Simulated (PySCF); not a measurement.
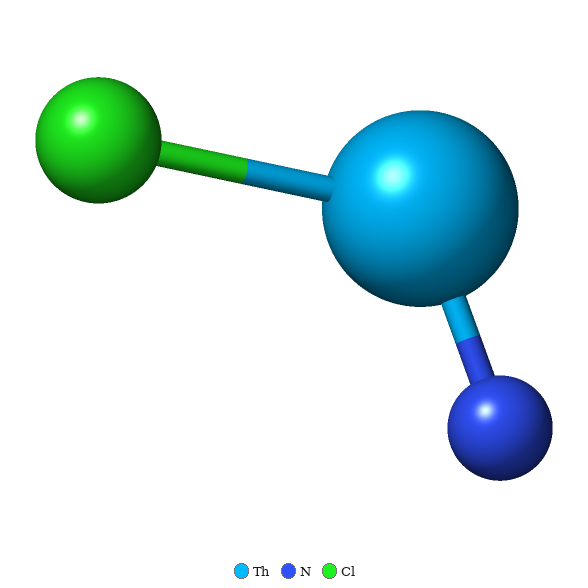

Rendered structure (ball-and-stick style).

Charge 0, singlet. The geometry was computed by an optimisation with PBE0/RSC97/def2-SVP with core potentials.

Question: Which formula does it have?

Answer: ThNCl, 3 atoms: 1 thorium, 1 nitrogen and 1 chlorine.

Question: Count the bonded pairs by element.

Answer: 1 N–Th, 1 Cl–Th. Sticks follow a distance rule.

The search tried a few shapes and spins; others may lie lower.

Time and hardware: the calculation behind this (3 atoms in its input) took 41 s of wall time on 4 threads (processor not recorded).
